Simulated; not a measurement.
## Electronic structure of CH6NSi (doublet) in real space

The calculation's input:

```
crystal:
  periodic: [false, false, false]
  atoms:
    - {symbol: C, position_ang: [-0.471800, 0.588200, -0.841100]}
    - {symbol: N, position_ang: [0.713700, 0.048700, -0.186100]}
    - {symbol: Si, position_ang: [0.651400, -0.971000, 1.174800]}
    - {symbol: H, position_ang: [-1.232800, -0.174000, -0.873500]}
    - {symbol: H, position_ang: [-0.203700, 0.848400, -1.878500]}
    - {symbol: H, position_ang: [-0.863500, 1.499700, -0.366000]}
    - {symbol: H, position_ang: [1.535000, 0.644600, -0.307200]}
    - {symbol: H, position_ang: [-0.114600, -2.156100, 0.818000]}
    - {symbol: H, position_ang: [0.154200, -0.369100, 2.454800]}
basis:
  gaussian: {orbitals: def2-TZVPP}
magnetization: {spin_polarized: true, initial_magnetization: 1}
hamiltonian: {xc: pbe0, dispersion: d4}
output: {forces: true, orbitals: {seedname: orbitals}}
```

Launched as:

```sh
dft run in.yaml --threads 8 --pin off --events-out ev --progress --plain --max-ram 10444MiB
```

Geometry: displaced from a GFN2-xTB structure; not at a stationary point (largest force 1.1 eV/Å).

These are results of an electronic-structure code, UKS PBE0-D4/def2-TZVPP, not measurements.

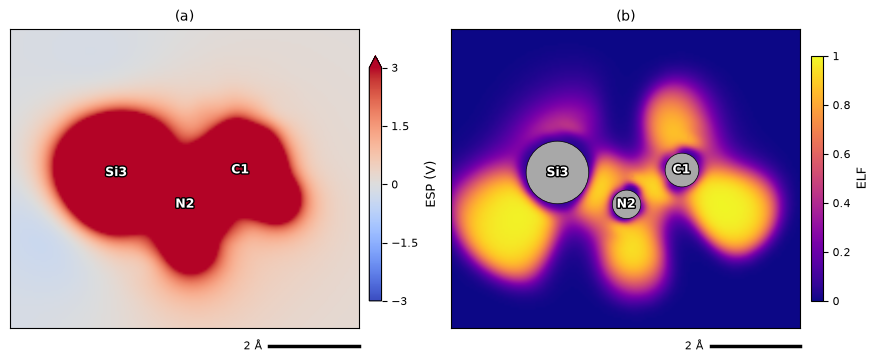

Figure 1. (a) electrostatic potential; (b) ELF on the plane of atoms C1, N2 and Si3. Grey discs cover the atomic cores in the ELF map.

What do the fields say about this system?

- The plane passes through C, N and Si nuclei.
- C–N (1.46 Å): the ELF peaks at about 0.90 between the atoms: a shared electron pair.
- Si–N (1.70 Å): the ELF peaks at about 0.90 between the atoms; a shared but strongly polarised pair.
- The ELF also peaks beside Si3, away from the bonds: non-bonding electrons, paired or unpaired.
- In this plane, outside the dense part of the molecule, the potential is most negative (−0.4 V) near H9, which lies off the plane.

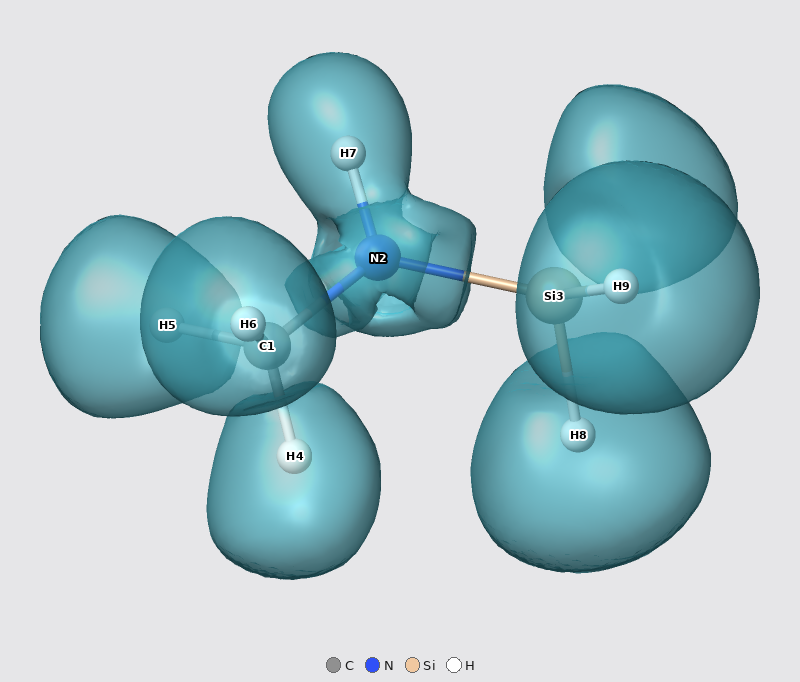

Figure 2. Isosurface of the ELF at 0.75 (cyan), seen across its widest extent. Core shells and regions of very low density are left out.

Where are the electrons localised?

The ELF exceeds this value in five regions around hydrogen nuclei, one lobe on Si, pointing away from the bonds (non-bonding electrons) and one joined region spread over several atoms (H, N), in which their bonds and any lone pairs are merged.

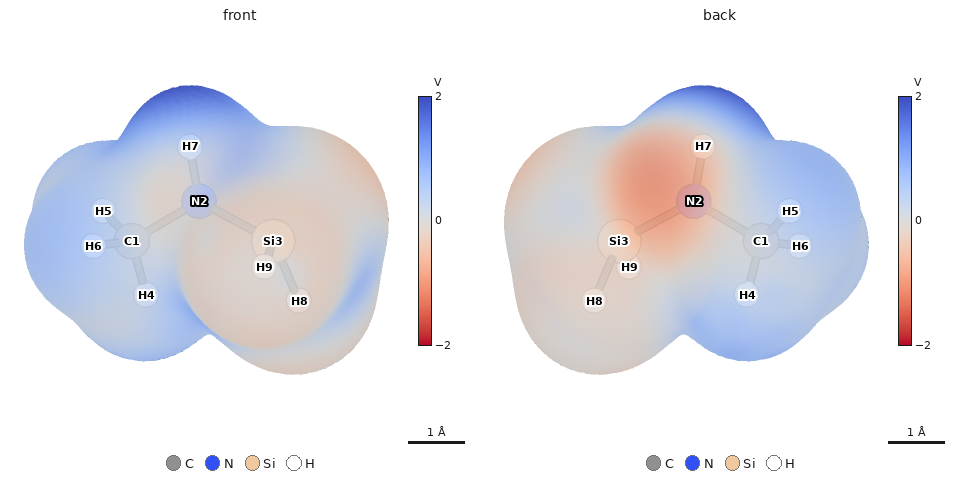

Figure 3. The electrostatic potential painted on the density surface at 0.002 e/bohr³, seen from the front and from behind; red is negative and blue positive.

Describe the electrostatic potential map.

The most negative region (about −1.0 V) lies over N2, the most positive (about +1.8 V) over H7. N2 is a likely acceptor of a hydrogen bond.

Cost: the PBE0-D4/def2-TZVPP run behind this (9 atoms in its input) took 2.6 s (wall time) on 8 threads of Arm Neoverse N1. The host was shared, and the program was a development build.
